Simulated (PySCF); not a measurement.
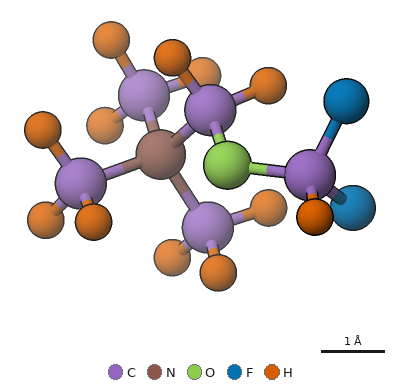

C₅H₁₂F₂NO (charge +1), before the relaxation. The picture is a ball-and-stick view, seen from a free direction.

The start comes from GFN2-xTB.

Computed with PySCF, PBE0-D3(BJ)/def2-SVP geometry optimisation, gas phase.

```xyz
21

C    -1.9886   -0.0595    0.4996
N    -0.6252   -0.3348    0.0102
C    -0.4669    0.2232   -1.3474
C    -0.3876   -1.7914   -0.0276
C     0.3554    0.2899    0.9510
O     1.6690    0.0471    0.5059
C     2.4494    1.1452    0.3089
F     1.9143    1.9377   -0.6479
F     2.5061    1.9013    1.4132
H    -2.1882    1.0107    0.4910
H    -2.1133   -0.4314    1.5151
H    -2.7160   -0.5530   -0.1425
H    -0.5891    1.3054   -1.3344
H    -1.2135   -0.2068   -2.0116
H     0.5226   -0.0102   -1.7360
H    -1.0394   -2.2569   -0.7640
H    -0.5867   -2.2308    0.9480
H     0.6503   -1.9851   -0.2921
H     0.1503    1.3642    1.0221
H     0.2313   -0.1738    1.9367
H     3.4567    0.8257    0.0108
```

### Where does the relaxation end?

The energy falls by 0.071 eV in 11 geometry steps. Largest force component: 1.1 eV/Å at the start, 0.014 eV/Å at the end. The largest moves after the best rigid fit, 0.083 Å, are those of F8 and H21. Largest moves by element: F 0.083 Å, H 0.083 Å, O 0.034 Å, C 0.029 Å, N 0.010 Å. Some distances before and after: C5–O6 1.408 → 1.380 Å, O6–C7 1.361 → 1.380 Å, N2–C3 1.476 → 1.492 Å, C1–N2 1.474 → 1.490 Å. The run took roughly 6 core-minutes on a shared host.

History of the run:

```csv
step,"E − E(0), eV","largest force component, eV/Å"
0,0.0000,1.0744
1,-0.0547,0.3622
2,-0.0602,0.1749
3,-0.0649,0.0724
4,-0.0668,0.0731
5,-0.0680,0.0901
6,-0.0690,0.1398
7,-0.0697,0.0760
8,-0.0703,0.0368
9,-0.0705,0.0541
10,-0.0708,0.0443
11,-0.0711,0.0143
```

Final geometry:

```xyz
21

C    -1.9935   -0.0636    0.5167
N    -0.6220   -0.3320    0.0015
C    -0.4771    0.2378   -1.3698
C    -0.3695   -1.8033   -0.0395
C     0.3582    0.3133    0.9518
O     1.6454    0.0494    0.5299
C     2.4622    1.1415    0.3186
F     1.9697    1.8870   -0.6835
F     2.4853    1.9078    1.4066
H    -2.1712    1.0191    0.5265
H    -2.0863   -0.4688    1.5322
H    -2.7213   -0.5516   -0.1424
H    -0.6510    1.3197   -1.3311
H    -1.2147   -0.2414   -2.0242
H     0.5367    0.0408   -1.7322
H    -1.0686   -2.2605   -0.7497
H    -0.5258   -2.2218    0.9625
H     0.6648   -1.9726   -0.3581
H     0.1272    1.3882    0.9856
H     0.1777   -0.1397    1.9380
H     3.4648    0.7675    0.0696
```

The end point in the same view:

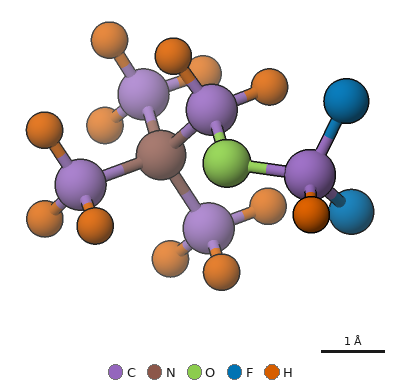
